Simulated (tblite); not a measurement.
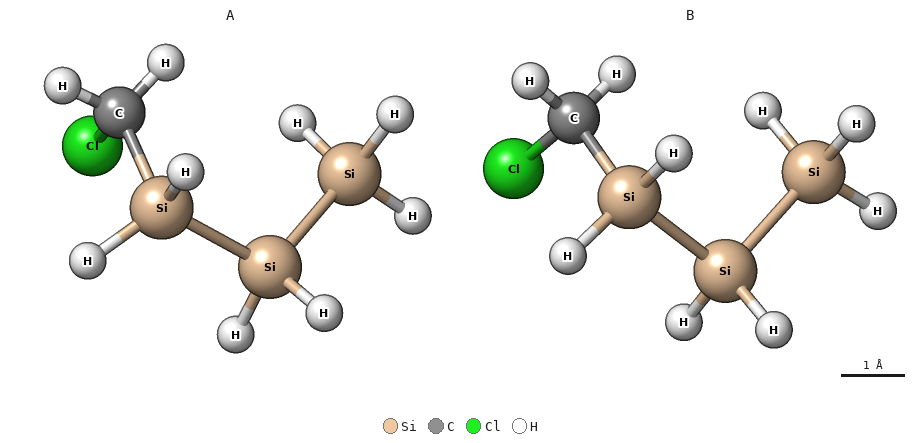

Two geometries of CH9ClSi3, drawn at one scale. One is the start of a relaxation, the other its converged end. Style: ball-and-stick. Shown at a tilt.

These are results of GFN2-xTB geometry optimisation, gas phase (tblite), not measurements. 

**Which of the two is the end point?**

Structure A is the relaxed one. Over 137 geometry steps the energy falls by 4.79 kcal/mol. The atom that moves furthest after the best rigid fit is the Cl atom (0.75 Å). By element the largest moves are Cl 0.75 Å, H 0.62 Å, Si 0.25 Å, C 0.21 Å. Near-neighbour distances that change, for instance: C–Si 1.856 → 1.918 Å, H–Si 1.497 → 1.463 Å, Si–Si 2.293 → 2.320 Å, C–Cl 1.764 → 1.787 Å. Bond angles that change, for instance: Si–Si–Si 106.0° → 116.0°, Si–Si–H 109.2° → 116.0°, Si–Si–H 110.5° → 117.0°. Groups turn about Si–Si by about 25°. Cost: 1.7 s on 1 thread of Arm Neoverse N1, with other jobs on the host.
